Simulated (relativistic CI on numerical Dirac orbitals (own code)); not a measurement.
## Relativistic CI calculation for Fl⁸⁷⁺

Fl⁸⁷⁺. Computed at this level: Dirac-Coulomb-Breit CI, KLI orbitals optimised for each configuration, model QED (radiative potential, 1s self-energy scaled to tabulated hydrogen-like ionisation energies) (relativistic CI on numerical Dirac orbitals, in-house).

## Input
```
atom Fl  Z=114  charge=87  electrons=27
nucleus A=290  rms_radius_fm=6.1036
hamiltonian dirac-coulomb  breit=on  qed=on  c_scale=1
orbitals kli  potential=per-configuration
slater_scale 1
correlation none
mixing on
configurations
  [Ar] 3d9
  [Ne] 3s2 3p5 3d10
  [Ne] 3s 3p6 3d10
  [Ar] 3d8 4s
  [Ar] 3d8 4p
  [Ar] 3d8 4d
  [Ar] 3d7 4s2
  [Ar] 3d6 4s2 4p
  [Ar] 3d6 4s2 4d
end
```

The run was one of a batch that the task file lists, launched with:
```bash
python <driver script> task.json out
```

The program writes its results to a structured record and prints no log; tables and figures of this report are taken from that record.

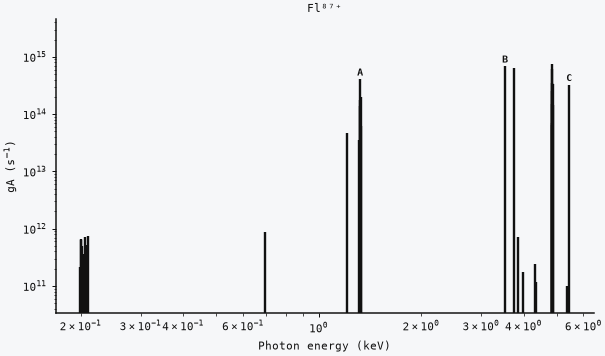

The stronger electric dipole lines (weighted rates gA) for Fl⁸⁷⁺. A: 3s² 3p⁶ 3d⁸ 4p [(3d₅/₂)⁴ 4p₃/₂] J = 11/2 → 3s² 3p⁶ 3d⁸ 4s [(3d₅/₂)⁴ 4s] J = 9/2, 1.324 keV, gA = 4.1×10¹⁴ s⁻¹; B: 3s 3p⁶ 3d¹⁰ ²S₁/₂ → 3s² 3p⁵ 3d¹⁰ ²P°₃/₂, 3.531 keV, gA = 6.8×10¹⁴ s⁻¹; C: 3s² 3p⁶ 3d⁸ 4p [(3d₅/₂)⁴ 4p₃/₂] J = 7/2 → 3s² 3p⁶ 3d⁹ ²D₅/₂, 5.448 keV, gA = 3.2×10¹⁴ s⁻¹. The strongest lettered line, B, lies in the soft X-ray region.

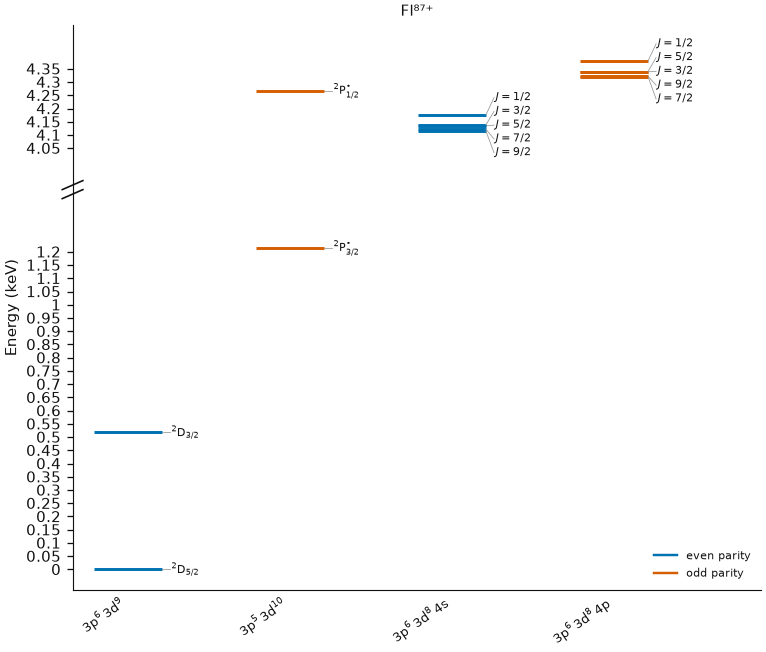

Level diagram of Fl LXXXVIII (Fl⁸⁷⁺). The lowest level is 3p⁶ 3d⁹ ²D₅/₂. The first excited level, 3p⁶ 3d⁹ ²D₃/₂, lies at 0.518 keV. The lowest level of opposite parity, 3p⁵ 3d¹⁰ ²P°₃/₂, is at 1.21 keV. The levels are close to jj coupling (mean leading weight 66 % in LS and 100 % in jj).

```tsv
Configuration	Level	E (keV)	LS purity (%)
3p⁶ 3d⁹	²D₅/₂	0	100
3p⁶ 3d⁹	²D₃/₂	0.5176	100
3p⁵ 3d¹⁰	²P°₃/₂	1.213	100
3p⁶ 3d⁸ 4s	[(3d₅/₂)⁴ 4s] J = 9/2	4.115	82
3p⁶ 3d⁸ 4s	[(3d₅/₂)⁴ 4s] J = 7/2	4.122	61
3p⁶ 3d⁸ 4s	[(3d₅/₂)⁴ 4s] J = 5/2	4.135	48
3p⁶ 3d⁸ 4s	[(3d₅/₂)⁴ 4s] J = 3/2	4.138	49
3p⁶ 3d⁸ 4s	[(3d₅/₂)⁴ 4s] J = 1/2	4.176	57
3p⁵ 3d¹⁰	²P°₁/₂	4.266	100
3p⁶ 3d⁸ 4p	[(3d₅/₂)⁴ 4p₁/₂] J = 7/2	4.321	44
3p⁶ 3d⁸ 4p	[(3d₅/₂)⁴ 4p₁/₂] J = 9/2	4.322	41
3p⁶ 3d⁸ 4p	[(3d₅/₂)⁴ 4p₁/₂] J = 3/2	4.339	30
3p⁶ 3d⁸ 4p	[(3d₅/₂)⁴ 4p₁/₂] J = 5/2	4.340	39
3p⁶ 3d⁸ 4p	[(3d₅/₂)⁴ 4p₁/₂] J = 1/2	4.380	67
```

## Results in brief

- outcome: converged
- lowest level: 3s² 3p⁶ 3d⁹ ²D₅/₂
- first excited level: 3s² 3p⁶ 3d⁹ ²D₃/₂, 4,174,355 cm⁻¹
- levels computed: 608
- SCF iterations: 64
- hardware: 1 thread of Intel Xeon @ 2.90GHz (Ice Lake), 64 GiB of memory available, shared host

## Notes

To bear in mind: first configuration taken from a lighter isoelectronic ion; only lines among the lowest 40 of 608 levels are drawn, so those from 3s² 3p⁶ 3d⁸ 4p are incomplete.

Timing: the run behind this needed 0.42 s on one thread of Intel Xeon Platinum 8375C (Ice Lake). The machine was shared with other jobs, which can slow a run.
